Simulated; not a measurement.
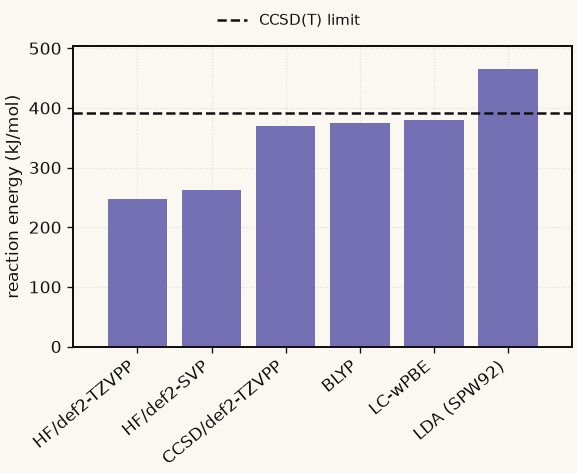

Electronic reaction energy of CH₇NSn (C[NH][SnH3]) → CH₂ ([CH2]) [triplet] + SnNH₅ ([NH2][SnH3]) (SMILES in brackets) at several levels (functionals in def2-TZVPP unless a basis is named), isolated molecules at PBE0-D4 triple-zeta geometries, minima by their frequencies, no zero-point or thermal terms. The line is frozen-core CCSD(T) at the basis limit (MP2 extrapolated from triple and quadruple zeta, plus CCSD(T) less MP2 in a smaller set). The distance of HF/def2-SVP and CCSD/def2-TZVPP to the limit includes basis error. Core potentials past Kr. The limit lies 11.4 kJ/mol from CCSD(T)/def2-TZVPP, so the line itself is uncertain by a part of that.

What do zero-point energy and temperature add?

Zero-point change −29.4 kJ/mol; at 298.15 K and 1 bar the CCSD(T) limit plus thermal terms gives an enthalpy of reaction of 369.3 and a free energy of 321.4 kJ/mol (harmonic PBE0-D4 modes, ideal gas).

Give the values.

```csv
level,kJ/mol,less CCSD(T) limit
HF/def2-TZVPP,247.1,−145.1
HF/def2-SVP,261.7,−130.4
CCSD/def2-TZVPP,369.8,−22.3
BLYP,374.0,−18.1
LC-wPBE,380.3,−11.9
LDA (SPW92),465.8,73.7
CCSD(T) limit,392.1,0.0
```

Caveats: outer-core shells are correlated without core-valence functions, which makes the correlated values less sure; spin-orbit coupling is left out, and with Sn it can shift these values; other spin states of the triplet species weren't compared here.
